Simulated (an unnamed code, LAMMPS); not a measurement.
# Molecular dynamics of glassy 57SiO2-36ZnO-7P2O5 (mol %) (128 atoms), part 2 of 3

Wanted: a short trajectory of glassy 57SiO2-36ZnO-7P2O5 (mol %) (128 atoms) with its pair distributions.

unnamed code; Kohn-Sham DFT, LDA, PAW (set soft_2), plane waves.

The cell: 25 Si, 16 Zn, 6 P and 81 O. The quench rate of 25 K/ps is many orders above laboratory rates. The starting topology of bonds comes from the classical model. Sampling is at Γ alone, for a cell whose shortest periodic width is 12 Å.

So far. Step 3 (Dynamics started at 400 K): Over the second half of 95 fs the temperature averages 533 K with swings of 12 K r.m.s. The conserved energy stays within 0.14 meV/atom, peak to peak. From first frame to last O has the largest mean square displacement, 0.12 Å² at the end; the farthest move is 0.74 Å. The mean temperature of 533 K lies well off the 400 K of the input: without a thermostat, the energy that the start releases heats the cell.

## Step 4: Local order late in the run

The g(r) is a mean over the second half; what follows it is taken at the last frame.

Density 2.98 g/cm³, 14.04 Å³ an atom.

Mean of 13 frames. Pair distribution functions g(r), in bins of 0.2 Å:

| r (Å) | total | O-O | O-Si | O-Zn | O-P | Si-Si | Si-Zn |
| --- | --- | --- | --- | --- | --- | --- | --- |
| 1.40 | 0.22 | 0.00 | 0.05 | 0.00 | 3.46 | 0.00 | 0.00 |
| 1.60 | 3.67 | 0.00 | 12.12 | 0.00 | 11.41 | 0.00 | 0.00 |
| 1.80 | 0.86 | 0.00 | 1.08 | 3.71 | 0.00 | 0.00 | 0.00 |
| 2.00 | 0.64 | 0.00 | 0.03 | 4.01 | 0.00 | 0.00 | 0.00 |
| 2.20 | 0.14 | 0.00 | 0.00 | 0.91 | 0.00 | 0.00 | 0.00 |
| 2.40 | 0.36 | 0.80 | 0.00 | 0.27 | 0.00 | 0.00 | 0.00 |
| 2.60 | 1.56 | 3.73 | 0.00 | 0.09 | 0.00 | 0.00 | 0.44 |
| 2.80 | 0.86 | 1.89 | 0.05 | 0.17 | 0.00 | 0.11 | 0.33 |
| 3.00 | 0.74 | 0.77 | 0.08 | 0.40 | 0.20 | 2.98 | 2.55 |
| 3.20 | 0.92 | 0.74 | 0.30 | 0.64 | 0.40 | 3.78 | 3.44 |
| 3.40 | 0.89 | 0.92 | 0.73 | 0.91 | 0.65 | 0.20 | 2.12 |
| 3.60 | 0.88 | 0.69 | 1.24 | 1.06 | 1.49 | 0.03 | 0.39 |
| 3.80 | 1.06 | 0.72 | 1.55 | 1.46 | 1.73 | 0.13 | 0.33 |
| 4.00 | 1.12 | 0.66 | 1.95 | 1.23 | 1.81 | 0.13 | 0.79 |
| 4.20 | 1.07 | 0.70 | 1.76 | 1.12 | 1.65 | 0.61 | 0.72 |
| 4.40 | 1.05 | 0.79 | 1.07 | 1.88 | 0.84 | 1.09 | 0.77 |
| 4.60 | 1.03 | 1.02 | 0.79 | 1.33 | 0.83 | 1.09 | 1.29 |
| 4.80 | 1.06 | 1.20 | 0.93 | 0.86 | 0.70 | 1.27 | 1.34 |
| 5.00 | 1.17 | 1.56 | 0.73 | 0.85 | 0.88 | 1.44 | 1.25 |
| 5.20 | 1.08 | 1.39 | 0.71 | 0.71 | 0.88 | 1.49 | 0.95 |
| 5.40 | 0.95 | 1.15 | 0.68 | 0.67 | 0.96 | 1.56 | 0.84 |
| 5.60 | 0.88 | 0.92 | 0.85 | 0.82 | 0.91 | 0.83 | 0.94 |
| 5.80 | 0.92 | 0.81 | 1.04 | 0.83 | 0.94 | 1.25 | 1.29 |
| 6.00 | 0.95 | 0.91 | 1.08 | 0.86 | 0.97 | 0.75 | 0.94 |

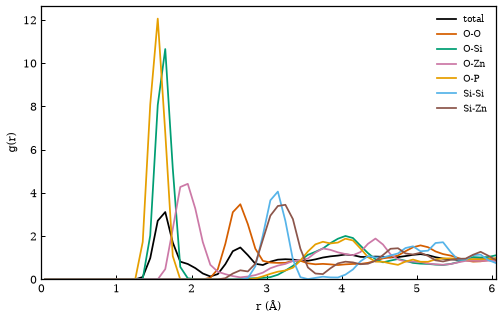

Pair distribution functions, lightly smoothed.

Bonds by pair of elements; cutoffs follow the first minimum of g(r), held within bounds set by covalent radii, and pairs that aren't listed don't count as bonded:

| pair A-B | cutoff (Å) | bonds | mean length (Å) | spread (Å) | shortest (Å) | B about A | A about B |
| --- | --- | --- | --- | --- | --- | --- | --- |
| O-Si | 2.16 | 100 | 1.64 | 0.055 | 1.47 | 1.24 | 4 |
| O-Zn | 2.5 | 62 | 1.97 | 0.162 | 1.76 | 0.765 | 3.88 |
| O-P | 2.02 | 24 | 1.53 | 0.053 | 1.43 | 0.296 | 4 |

How many atoms have how many bonded neighbours:

| element | mean | 1 | 2 | 3 | 4 | 5 |
| --- | --- | --- | --- | --- | --- | --- |
| O | 2.30 | 1 | 55 | 25 | 0 | 0 |
| P | 4 | 0 | 0 | 0 | 6 | 0 |
| Si | 4 | 0 | 0 | 0 | 25 | 0 |
| Zn | 3.88 | 0 | 0 | 3 | 12 | 1 |

Bond angles, per cent of each kind in bins of 5°:

| angle (°) | O-Si-O | O-Zn-O | Si-O-Zn | O-P-O | Si-O-Si |
| --- | --- | --- | --- | --- | --- |
| 65–70 | 0.0 | 1.1 | 0.0 | 0.0 | 0.0 |
| 70–75 | 0.0 | 1.1 | 0.0 | 0.0 | 0.0 |
| 75–80 | 0.0 | 7.7 | 0.0 | 0.0 | 0.0 |
| 80–85 | 0.0 | 5.5 | 1.9 | 0.0 | 0.0 |
| 85–90 | 0.0 | 4.4 | 1.9 | 0.0 | 0.0 |
| 90–95 | 1.3 | 11.0 | 1.9 | 2.8 | 0.0 |
| 95–100 | 5.3 | 4.4 | 5.7 | 5.6 | 0.0 |
| 100–105 | 20.7 | 9.9 | 1.9 | 11.1 | 0.0 |
| 105–110 | 28.0 | 8.8 | 3.8 | 36.1 | 0.0 |
| 110–115 | 24.0 | 14.3 | 7.5 | 27.8 | 0.0 |
| 115–120 | 15.3 | 4.4 | 11.3 | 11.1 | 0.0 |
| 120–125 | 4.7 | 5.5 | 18.9 | 5.6 | 10.0 |
| 125–130 | 0.7 | 4.4 | 17.0 | 0.0 | 6.7 |
| 130–135 | 0.0 | 5.5 | 7.5 | 0.0 | 13.3 |
| 135–140 | 0.0 | 1.1 | 5.7 | 0.0 | 10.0 |
| 140–145 | 0.0 | 4.4 | 7.5 | 0.0 | 16.7 |
| 145–150 | 0.0 | 2.2 | 0.0 | 0.0 | 6.7 |
| 150–155 | 0.0 | 2.2 | 1.9 | 0.0 | 13.3 |
| 155–160 | 0.0 | 1.1 | 1.9 | 0.0 | 6.7 |
| 160–165 | 0.0 | 0.0 | 1.9 | 0.0 | 6.7 |
| 165–170 | 0.0 | 0.0 | 1.9 | 0.0 | 3.3 |
| 170–175 | 0.0 | 1.1 | 0.0 | 0.0 | 6.7 |

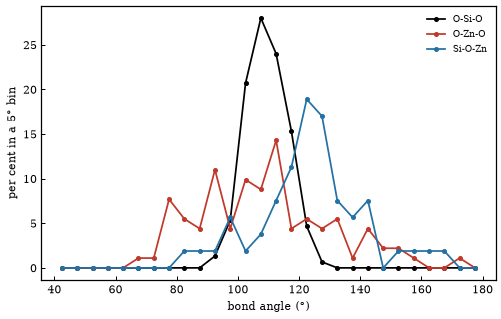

Distributions of the most common bond angles.

Bond angles (no mean is given where the spread exceeds 20°):

| angle | count | mean (°) | spread (°) |
| --- | --- | --- | --- |
| O-Si-O | 150 | 109 | 6.5 |
| O-Zn-O | 91 | - | - |
| Si-O-Zn | 53 | 124 | 17.1 |
| O-P-O | 36 | 109 | 6.5 |
| Si-O-Si | 30 | 145 | 13.9 |

Oxygen atoms by the number of network formers (Si, P, Ge, B, Al, As, Ga) bound to them:

| network formers bound to O | O atoms | per cent |
| --- | --- | --- |
| 0 | 0 | 0 |
| 1 | 38 | 46.9 |
| 2 | 43 | 53.1 |

Network units: each former by its oxygen neighbours and how many of them bridge to another former:

| former | O neighbours | bridging O | atoms |
| --- | --- | --- | --- |
| Si | 4 | 2 | 9 |
| Si | 4 | 3 | 9 |
| Si | 4 | 4 | 7 |
| P | 4 | 1 | 1 |
| P | 4 | 2 | 3 |
| P | 4 | 3 | 2 |

Bond length by coordination (bonds to H left out):

| element | coordination | atoms | mean bond length (Å) |
| --- | --- | --- | --- |
| O | 1 | 1 | 1.43 |
| O | 2 | 55 | 1.66 |
| O | 3 | 25 | 1.86 |
| Zn | 3 | 3 | 1.92 |
| Zn | 4 | 12 | 1.98 |
| Zn | 5 | 1 | 2.06 |

Rings of the network by King's shortest-path rule, up to 12 atoms, one path for each pair of neighbours; H, halogens, alkali and alkaline-earth atoms are left out, and the last column divides by all other atoms, bonded or not:

| ring size (atoms) | rings | per network atom |
| --- | --- | --- |
| 4 | 11 | 0.086 |
| 6 | 5 | 0.039 |
| 8 | 27 | 0.211 |
| 10 | 35 | 0.273 |
| 12 | 25 | 0.195 |

First main peaks of g(r), for some of the pairs, lie near 2.7 Å (O-O), 1.6 Å (O-Si), 1.9 Å (O-Zn), 1.6 Å (O-P), 3.1 Å (Si-Si) and 3.2 Å (Si-Zn). Counting bonds as in the table, 68 % of O atoms have 2, all P atoms have 4, all Si atoms have 4 and 75 % of Zn atoms have 4 bonded neighbours. The O-Si-O angle averages 109° with a spread of 6°. Counting bonds to Si and P alone, not to Zn, 53 % of the oxygens join two of these atoms and 47 % one. Rings of 10 atoms are the most common (34 % of those counted); sizes run from 4 to 12, where the search stops.

## Step 5: Single point at the last frame

The last frame is solved once more, with the analyses that the dynamics left out.

input.yaml

```yaml
crystal:
  lattice:
    - [12.1583, 0.0, 0.0]
    - [0.0, 12.1583, 0.0]
    - [0.0, 0.0, 12.1583]
  atoms:
    - { symbol: Si, position: [0.04918, 0.30664, 0.56247] }
    - { symbol: Si, position: [0.82596, 0.36017, 0.67242] }
    - { symbol: Si, position: [0.33136, 0.38716, 0.83322] }
    - { symbol: Si, position: [0.5506, 0.60282, 0.47102] }
    - { symbol: Si, position: [0.8109, 0.19459, 0.28579] }
    - { symbol: Si, position: [0.98677, 0.10345, 0.67452] }
    - { symbol: Si, position: [0.18694, 0.4946, 0.24834] }
    - { symbol: Si, position: [0.5372, 0.95777, 0.19582] }
    - { symbol: Si, position: [0.66213, 0.93033, 0.77001] }
    - { symbol: Si, position: [0.47602, 0.76204, 0.859] }
    - { symbol: Si, position: [0.95383, 0.77658, 0.48902] }
    - { symbol: Si, position: [0.91451, 0.23661, 0.85954] }
    - { symbol: Si, position: [0.47183, 0.37812, 0.40709] }
    - { symbol: Si, position: [0.27694, 0.86756, 0.95914] }
    - { symbol: Si, position: [0.10892, 0.35955, 0.95045] }
    - { symbol: Si, position: [0.0554, 0.29329, 0.29799] }
    - { symbol: Si, position: [0.39715, 0.59363, 0.66906] }
    - { symbol: Si, position: [0.75718, 0.28259, 0.03396] }
    - { symbol: Si, position: [0.05099, 0.78544, 0.91807] }
    - { symbol: Si, position: [0.55291, 0.633, 0.07793] }
    - { symbol: Si, position: [0.38973, 0.15262, 0.73357] }
    - { symbol: Si, position: [0.43865, 0.74581, 0.29302] }
    - { symbol: Si, position: [0.35262, 0.05561, 0.49943] }
    - { symbol: Si, position: [0.85729, 0.76111, 0.7372] }
    - { symbol: Si, position: [0.66439, 0.25076, 0.49873] }
    - { symbol: Zn, position: [0.11551, 0.92095, 0.50707] }
    - { symbol: Zn, position: [0.79715, 0.53243, 0.12541] }
    - { symbol: Zn, position: [0.57425, 0.41524, 0.93328] }
    - { symbol: Zn, position: [0.7704, 0.9469, 0.27349] }
    - { symbol: Zn, position: [0.84112, 0.0148, 0.48374] }
    - { symbol: Zn, position: [0.71777, 0.78766, 0.13047] }
    - { symbol: Zn, position: [0.23649, 0.68697, 0.44206] }
    [... 90 atom lines left out ...]
    - { symbol: O, position: [0.13722, 0.26572, 0.03592] }
    - { symbol: O, position: [0.94091, 0.60085, 0.11333] }
    - { symbol: O, position: [0.29186, 0.60771, 0.58512] }
    - { symbol: O, position: [0.3181, 0.12465, 0.39727] }
    - { symbol: O, position: [0.35617, 0.15404, 0.60305] }
    - { symbol: O, position: [0.29836, 0.45044, 0.20698] }
kpoints:
  mp_grid: { grid: [1, 1, 1] }
hamiltonian:
  xc: lda
scf:
  occupations: { method: fixed }
output:
  forces: true
  stress: true
  populations: true
  dos:
    method: { smearing: { sigma: 0.15 } }
    de: 0.1
    projected: { site_lists: { O: [O], P: [P], Si: [Si], Zn: [Zn] } }
  eigenvalues: true
  write_density: true
  write_potential: true
  volumetric_format: npy
  elf: true
```

On the command line:

```sh
dft run input.yaml --threads 4 --pin off --max-ram 8192MiB --backend cpu --events-out ev --progress --plain --runs-dir out
```

Numbers of over 12 decimals in the logs are rounded to 6 here.

What it wrote:

```text
[...]
Crystal: 128 atoms, lattice volume = 1797.292 Å³
Basis set: ecut = 420 eV, 35033 PW (Γ)
Bands: 532, of which v1, the nominal top of the filled ones, is band 404 counted from 1 (403 counted from 0)
Symmetry: 1 space group operations
[...]
k-points: 1
[...]
SCF iter   1: F=—  HF=-116572.573828 eV  |F-HF|=—  |Δ(HF+E_count)|=         —  Δρ=1.40e-2  dr2=3.22e0  ethr=1.77e-3  ⟨swp⟩=5.0  Hψ=2068  notcnv=0  defer=125
[...]
SCF iter  12: F=-116571.636892 eV  HF=-116571.636892 eV  |F-HF|=2.08e-8  |Δ(HF+E_count)|=   1.72e-8  Δρ=1.11e-6  dr2=2.80e-8  ethr=1.24e-11  ⟨swp⟩=11.0  Hψ=3725  notcnv=0
SCF 1 converged in 12 iterations: F = -116571.636892 eV  dr2 = 2.80e-8
[...]
SCF converged after 12 iterations
Free energy (F): -116571.636892 eV
[...]
Internal energy: -116571.636892 eV  (E = F + TS)
E sigma→0 (E₀):  -116571.636892 eV
Fermi energy:    2.813062 eV
[...]
--- Forces (eV/Å), atoms counted from 1 ---
  atom   1  Si     1.06148013    -0.19917384    -0.21496471
  atom   2  Si    -1.47690678    -1.66575876    -0.40619178
  atom   3  Si     0.29349751     0.00721108    -1.36574207
  atom   4  Si    -0.83762204     1.16389830    -1.59637227
  atom   5  Si     0.08522401     2.01437997    -0.02401824
  atom   6  Si     0.40475609    -4.30322946    -0.96166895
  atom   7  Si    -2.51865361     0.79553618     1.50402170
  atom   8  Si    -0.63272522     2.41402239    -0.75744895
  atom   9  Si     0.19410421    -5.57861861    -4.42059394
  atom  10  Si     2.01702945     0.64821845    -0.64626886
  atom  11  Si     2.60443834     0.00800621     2.95462465
  atom  12  Si     1.16514573    -0.30811701     0.97466018
  atom  13  Si     0.11782259     0.03735566     0.68522869
  atom  14  Si    -0.27695257     0.22894810     0.17604415
[...]
atom 127  O     -0.00497673    -1.63249014    -2.40605616
  atom 128  O      1.55216953    -0.94700996    -1.38881402
  max |Σ_I F_I| component: 1.35e-4 eV/Å
--- Stress (GPa, compression-positive) ---
       -4.986329      -1.507375       1.772045
       -1.507375      -1.457438       0.559960
        1.772045       0.559960      -4.073363
  P = ⅓ Tr σ = -3.5057 GPa (-35.057 kbar)
--- Band table (eV) ---
[...]
--- Löwdin populations: 128 sites ---
  site symbol       q [e]
     0     Si      2.3128
     1     Si      2.2556
     2     Si      2.3160
[...]
127      O      6.9242
  spilling = 0.012837 (of n_electrons = 808.000000)
```

Elapsed: 53 s, on 4 threads of Arm Neoverse V2, shared host; peak memory 2.6 GiB.

Numbers from this run:

| Item | Value |
| --- | --- |
| free energy | -116571.6369 eV |
| free energy per atom | -910.7159 eV/atom |
| SCF cycles | 12 |
| pressure | -3.506 GPa |
| r.m.s. force component | 1.128 eV/Å |
| longest force | 7.12 eV/Å |
| Fermi energy | 2.813 eV |
| gap (highest filled to lowest empty level) | 2.917 eV |
| spilling of the projection | 0.01284 |

Neighbours are counted within 2.16 Å (O-Si), 2.50 Å (O-Zn), 2.02 Å (O-P), the cutoffs taken from the dynamics.

Length of the force by element and coordination:

| element | coordination | atoms | mean length of the force (eV/Å) | spread | least | most |
| --- | --- | --- | --- | --- | --- | --- |
| O | all | 81 | 1.53 | 0.879 | 0.288 | 5.01 |
| O | 1 | 1 | 3.19 | 0 | 3.19 | 3.19 |
| O | 2 | 55 | 1.55 | 0.958 | 0.399 | 5.01 |
| O | 3 | 25 | 1.41 | 0.598 | 0.288 | 2.92 |
| P | all | 6 | 2.73 | 0.850 | 1.28 | 4.16 |
| Si | all | 25 | 2.23 | 1.36 | 0.400 | 7.12 |
| Zn | all | 16 | 0.972 | 0.414 | 0.251 | 1.75 |
| Zn | 3 | 3 | 0.924 | 0.233 | 0.643 | 1.21 |
| Zn | 4 | 12 | 1.02 | 0.438 | 0.251 | 1.75 |
| Zn | 5 | 1 | 0.488 | 0 | 0.488 | 0.488 |

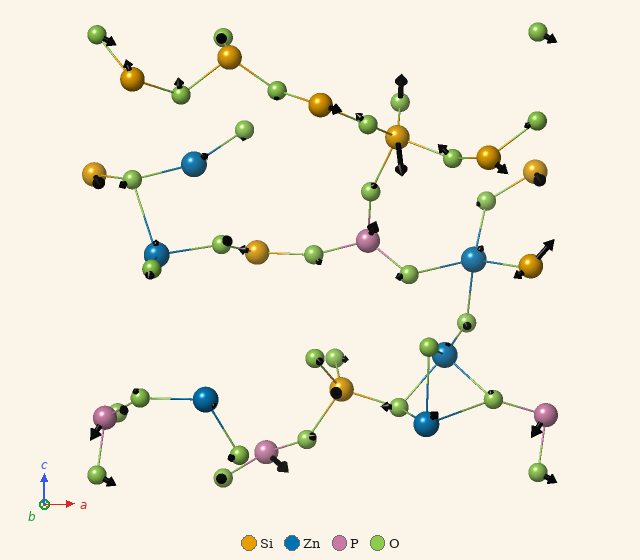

Forces as arrows; the longest in the cell is 7.12 eV/Å. Drawn is a slice 4 Å thick, seen along the normal of the ac plane. Bonds to atoms that aren't drawn are left out.

Löwdin charges by element and coordination (they lack the spilled electrons, 0.081 e an atom on average):

| element | coordination | atoms | mean charge (e) | spread | least | most |
| --- | --- | --- | --- | --- | --- | --- |
| O | all | 81 | -0.849 | 0.0972 | -1.01 | -0.722 |
| O | 1 | 1 | -0.827 | 0 | -0.827 | -0.827 |
| O | 2 | 55 | -0.808 | 0.0799 | -0.970 | -0.722 |
| O | 3 | 25 | -0.939 | 0.0699 | -1.01 | -0.773 |
| P | all | 6 | 2.19 | 0.0211 | 2.16 | 2.22 |
| Si | all | 25 | 1.68 | 0.0426 | 1.60 | 1.76 |
| Zn | all | 16 | 1.50 | 0.0217 | 1.43 | 1.53 |
| Zn | 3 | 3 | 1.47 | 0.0301 | 1.43 | 1.50 |
| Zn | 4 | 12 | 1.50 | 0.015 | 1.48 | 1.53 |
| Zn | 5 | 1 | 1.50 | 0 | 1.50 | 1.50 |

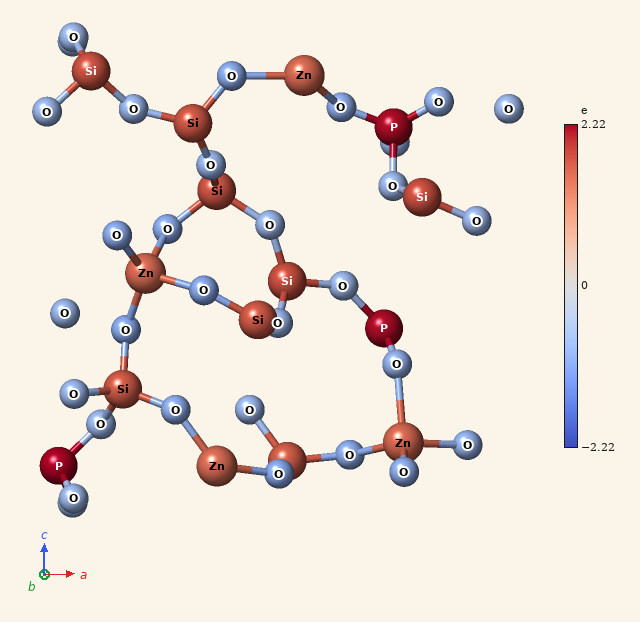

Atoms coloured by Löwdin charge. Drawn is a slice 4 Å thick, seen along the normal of the ac plane. Bonds to atoms that aren't drawn are left out.

[end of part 2 of 3]

[Logs are printed without paths, hosts, clocks, repeated set-up lines and the standing remarks that a program may print on its own settings, such as how far it seeks lower states.]

[Hosts, paths, dates, database ids (printed as entryN), source tags and the programs' standing remarks are cut or masked in the printed files.]
